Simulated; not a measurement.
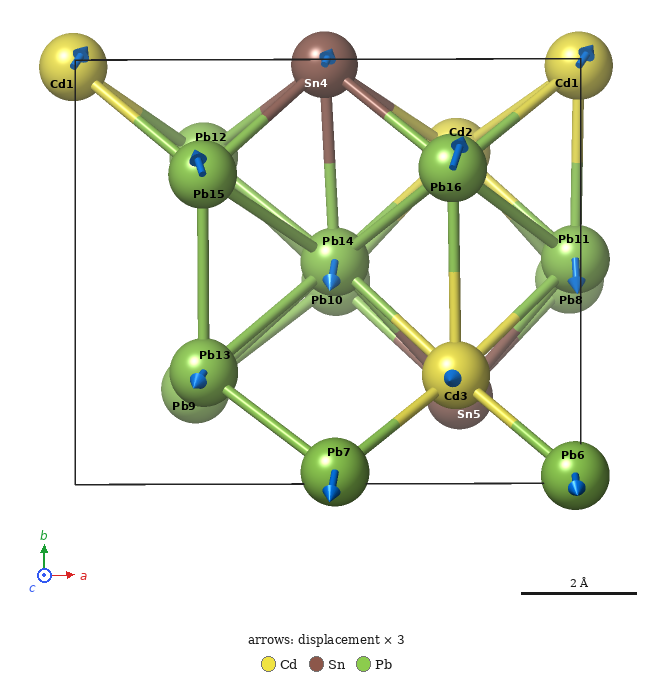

A relaxation of solid Cd3Sn2Pb11 (a generated structure, set up in P1) (coarse preliminary run). The starting structure is drawn; blue arrows show the displacements (the part carried along by the change of the cell is left out), magnified 3 times.

The picture is a ball-and-stick view of the cell of the calculation, seen along the c axis.

Case: elements placed on the bcc lattice at random, relaxed further on a centred mesh.

These are results of DFT PBE, scalar-relativistic, plane waves, PAW, not measurements.

Input file:
```yaml
crystal:
  lattice:
    - [8.8112905597, 0.010718868, -0.0139890648]
    - [0.010718868, 7.4014374638, 0.0993053017]
    - [-0.0139890648, 0.0993053017, 7.4143494411]
  atoms:
    - { symbol: Cd, position: [0.9957342959, 0.9836878455, 0.5168406477] }
    - { symbol: Cd, position: [0.7533770647, 0.7811409327, 0.2449680513] }
    - { symbol: Cd, position: [0.7529221236, 0.2555163212, 0.7189050766] }
    - { symbol: Sn, position: [0.4927852504, 0.987542065, 0.5131272644] }
    - { symbol: Sn, position: [0.7598652968, 0.2063764144, 0.2936107471] }
    - { symbol: Pb, position: [0.9889526991, 0.018155472, 0.9724828495] }
    - { symbol: Pb, position: [0.5135689305, 0.0280171748, 0.9769656874] }
    - { symbol: Pb, position: [0.9773763007, 0.4805395096, 0.020143004] }
    - { symbol: Pb, position: [0.2377425022, 0.2244237451, 0.2761446274] }
    - { symbol: Pb, position: [0.5150630171, 0.4767466481, 0.0238558805] }
    - { symbol: Pb, position: [0.989081566, 0.5277906627, 0.4825958512] }
    - { symbol: Pb, position: [0.253761085, 0.7714470401, 0.236466964] }
    - { symbol: Pb, position: [0.2540239943, 0.263312058, 0.7289010866] }
    - { symbol: Pb, position: [0.5133401943, 0.5232437565, 0.4714526947] }
    - { symbol: Pb, position: [0.2516807124, 0.7301690039, 0.7700634309] }
    - { symbol: Pb, position: [0.7465634923, 0.7436692479, 0.7566469265] }
  symmetry: { detect: false }
basis:
  ecutwfc: 420
kpoints:
  mp_grid: { grid: [3, 3, 3] }
hamiltonian:
  xc: pbe
scf:
  occupations: { method: gaussian, width: 0.1 }
  lower_state_search: "off"
output:
  forces: true
  stress: true
  eigenvalues: true
relax:
  adjacent_minimum: "off"
  f_tol: 0.04
  max_steps: 25
  cell: { stress_tol: 0.3 }
```

Launched with:
```bash
dft run input.yaml --threads 4 --pin off --max-ram 9216MiB --backend cpu --events-out ev --progress --plain --runs-dir out
```

What happened in the run?

Answer. Over 6 accepted moves (7 points after the start) the energy falls by 40.8 meV per atom. The largest force component goes from 0.14 to 0.017 eV/Å. The pressure goes from 0.22 to 0.05 GPa. At 1 point the geometry stayed and the basis and grid were re-selected for the new cell (energy shift of 1.0 meV per atom at most each time). The atom that moves furthest relative to the cell is Pb16 (0.27 Å roughly along [1 3 −3]). By element the largest moves are Pb 0.27 Å, Sn 0.22 Å, Cd 0.19 Å. The drawn cell changes at constant volume: a 8.811 → 10.142 Å (+15.1 %), b 7.402 → 6.905 Å (−6.7 %), c 7.415 → 6.904 Å (−6.9 %), α 88.5° → 89.9°, β 90.2° → 90.0°, γ 89.8° → 90.0°. Near-neighbour distances that change, for instance: Pb10–Pb14 4.101 → 3.473 Å, Cd3–Sn5 4.267 → 3.644 Å, Cd2–Sn5 4.260 → 3.644 Å, Pb7–Pb10 4.086 → 3.473 Å. Among the angles between lasting bonds that change: Cd2–Pb8–Cd3 108.4° → 93.8°, Pb7–Pb10–Pb14 103.4° → 89.8°, Sn4–Pb15–Pb6 108.4° → 121.7°. Within 0.06 Å the space group is Cm at the start and Cm at the end; at a tighter tolerance it can be lower. The run took 93 s on 4 threads of AMD EPYC 9R45 96-Core Processor (Zen 5), on a shared host, peak memory 2.1 GiB.
